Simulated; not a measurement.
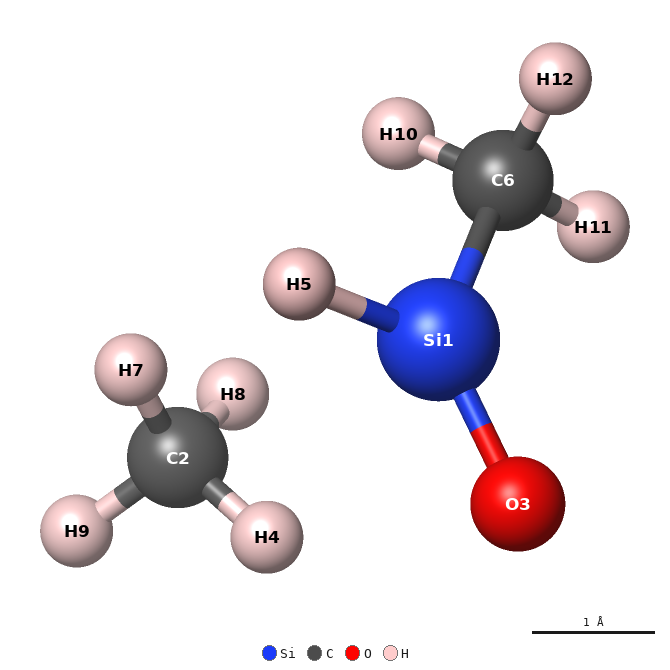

The atoms are numbered. The geometry was computed by an optimisation with PBE0-D4/def2-TZVP.

Give the bond lengths.

| bond | length (Å) |
| --- | --- |
| Si1–O3 | 1.518 |
| Si1–H5 | 1.489 |
| Si1–C6 | 1.848 |
| C2–H4 | 1.092 |
| C2–H7 | 1.092 |
| C2–H8 | 1.090 |
| C2–H9 | 1.090 |
| C6–H10 | 1.093 |
| C6–H11 | 1.090 |
| C6–H12 | 1.095 |

A run of the PBE0-D4/def2-TZVP calculation behind this (12 atoms in its input) needed 51 s of wall time on 4 threads of Arm Neoverse V1. The host was shared, and the program was a development build.
